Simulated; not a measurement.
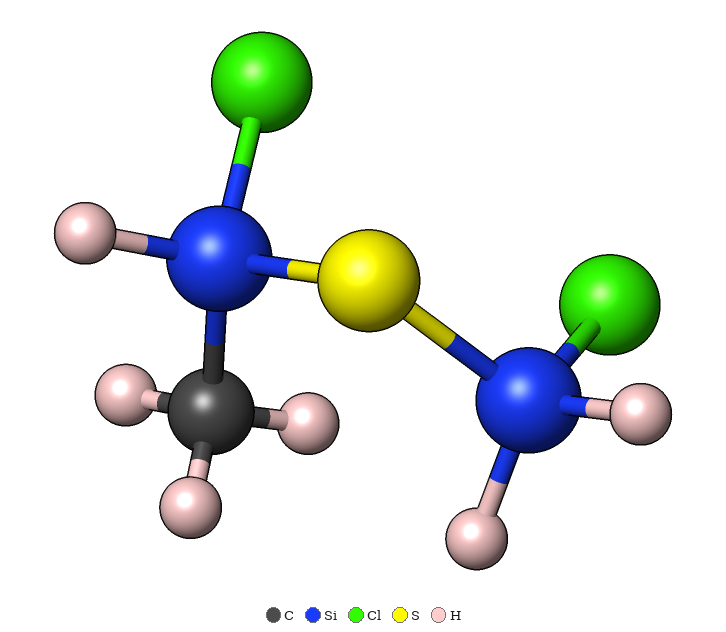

(Drawn from a calculation with the program.)

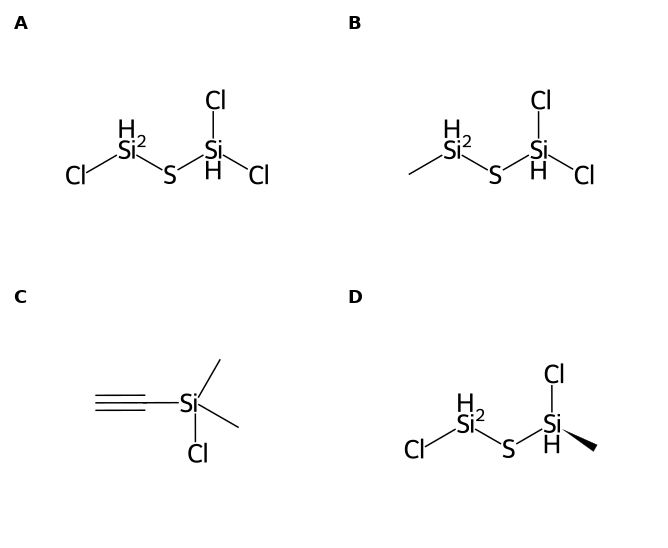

**The first picture shows one of the molecules drawn in the second. Which?**

D, `C[Si@H](Cl)S[SiH2]Cl`.

Cost: 4 timed runs behind this needed 2.1 to 35 s of wall time each, on 2 threads of AMD EPYC 7R13, plus one NVIDIA H100 GPU for 3 of the runs. Shared hosts and GPUs; development build.
